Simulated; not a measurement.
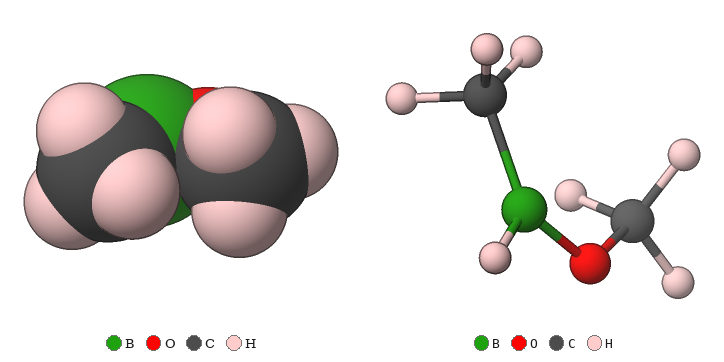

Both panels show the same species.

The computed structure is the end point of a PBE0-D4/def2-TZVP optimisation.

Identify the structure.

It has 11 atoms: 2 carbon, 7 hydrogen, 1 boron and 1 oxygen (C2H7BO). The point group is C1. Coordination: 1 B trigonal planar; 1 O bent; 2 C tetrahedral.

More results for the same structure follow; atom numbers are the same in all pictures, views and colours differ.

## Shape

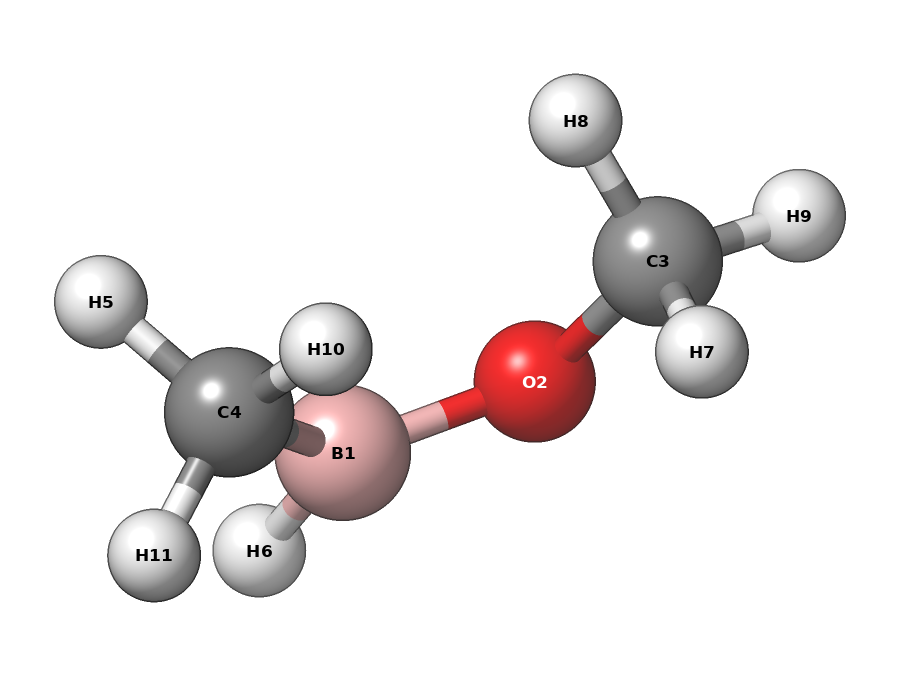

Give the bond lengths.

```
  bond  length (Å)
 B1–O2       1.350
 B1–C4       1.566
 B1–H6       1.202
 O2–C3       1.414
 C3–H7       1.093
 C3–H8       1.093
 C3–H9       1.090
 C4–H5       1.098
C4–H10       1.092
C4–H11       1.094
```

## Vibrations

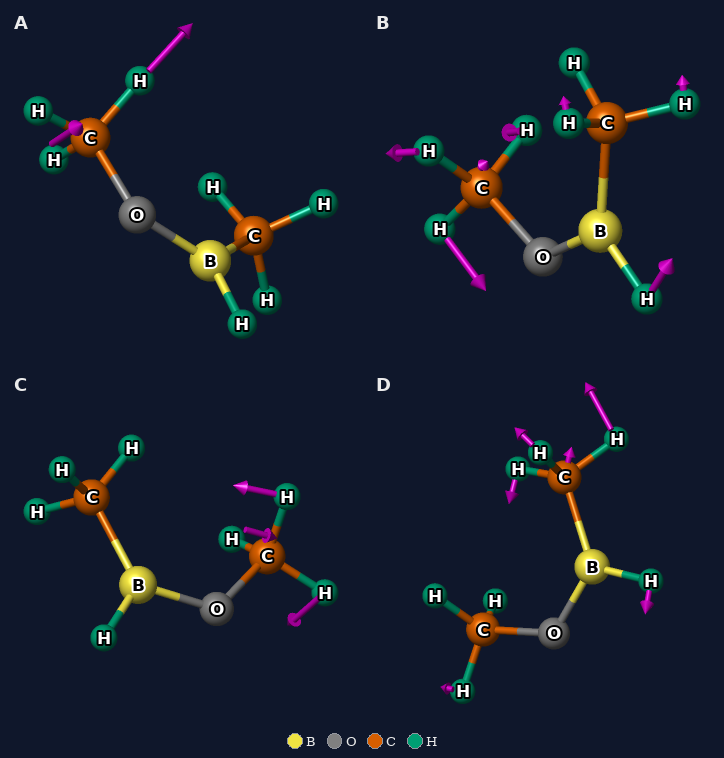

4 normal modes of one molecule or complex, as arrows. Harmonic vibrations computed with RKS PBE0-D4/def2-TZVP at a stationary point of the same level.

Match the panels to the wavenumbers 785 cm⁻¹, 1197 cm⁻¹, 1500 cm⁻¹, 3112 cm⁻¹.

Answer. A: 3112 cm⁻¹, out-of-phase stretching of 2 C–H bonds
B: 1197 cm⁻¹, angle bending
C: 1500 cm⁻¹, H–C–H bending
D: 785 cm⁻¹

## Electronic properties

Level of theory: CCSD(T)/CBS estimate, frozen core: MP2 correlation extrapolated from def2-TZVPP and def2-QZVPP, CCSD(T) minus MP2 from the smaller set.

Estimate the T1 diagnostic.

Answer. 0.012.

## Dipole moment

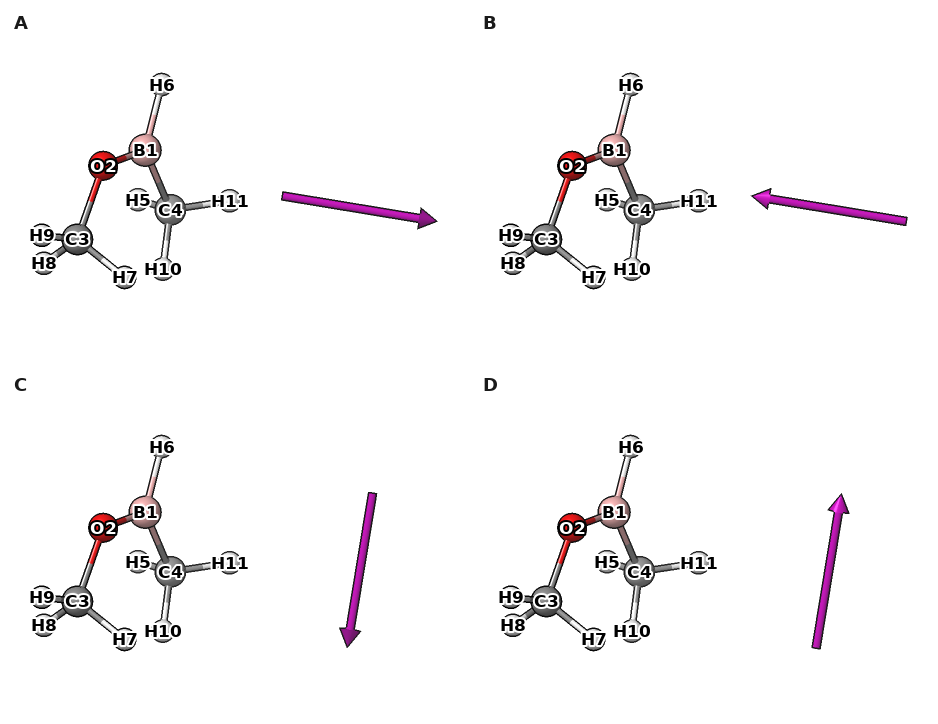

The same molecule four times, each with an arrow. Level of theory: RKS PBE0-D4/def2-TZVP.

Which arrow points along the dipole moment, from the negative to the positive end?

Answer. C. The dipole moment is 1.81 D; it points from the side of H6 to the side of H7, H8, H10 (the outermost atoms at the two ends).

Wall-clock times with 11 atoms in the input, where recorded: PBE0-D4/def2-TZVP vibrational analysis, 78 s; PBE0-D4/def2-TZVP, 1.9 min. They ran on 4 threads of Arm Neoverse V1. Launch command: `dft run in.yaml --threads 4 --pin off --events-out ev --progress --plain --max-ram 9574MiB`. The times give a sense of scale, and aren't a controlled comparison. The hosts were shared with other jobs. The program was a development build.
